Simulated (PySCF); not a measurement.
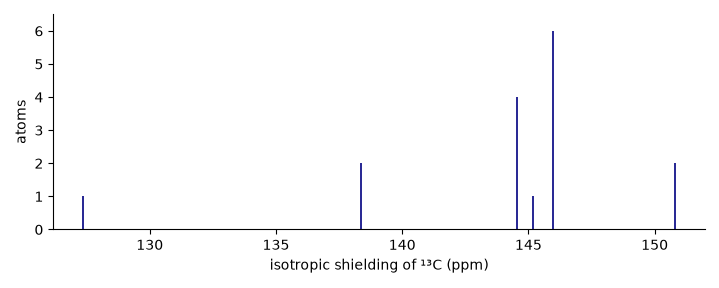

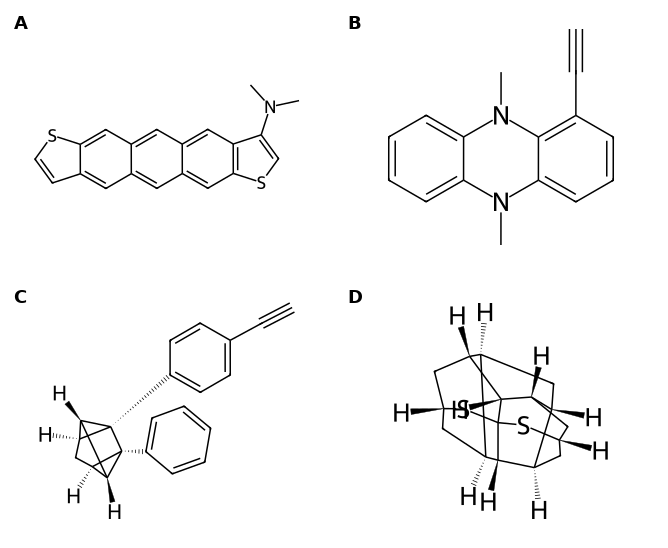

The sticks are computed shieldings of one of the molecules, for one fixed geometry (GFN2-xTB) with near-equal lines merged to their mean. Low shielding means a high chemical shift. Method: GIAO OPBE/pcSseg-1 NMR shielding, non-relativistic, gas phase (PySCF 2.14.0).

Question: Which molecule gives this pattern?

Answer: D, `C1[C@@H]2[C@H]3C[C@H]4C[C@@H]2[C@H]2[C@@H]5C[C@H]6C[C@@H]([C@H]15)[C@@H]3C2(S4)S6`. Its 16 C atoms give lines at 127.3, 138.4 (2 atoms), 144.6 (4 atoms), 145.2, 146.0 (6 atoms), 150.8 (2 atoms) ppm.

Time and hardware: 4 timed runs behind this (OPBE/pcSseg-1 NMR shielding) needed 45 to 97 s of wall time each, on one thread of various AMD EPYC, Arm Neoverse and Intel Xeon processors. Shared hosts.
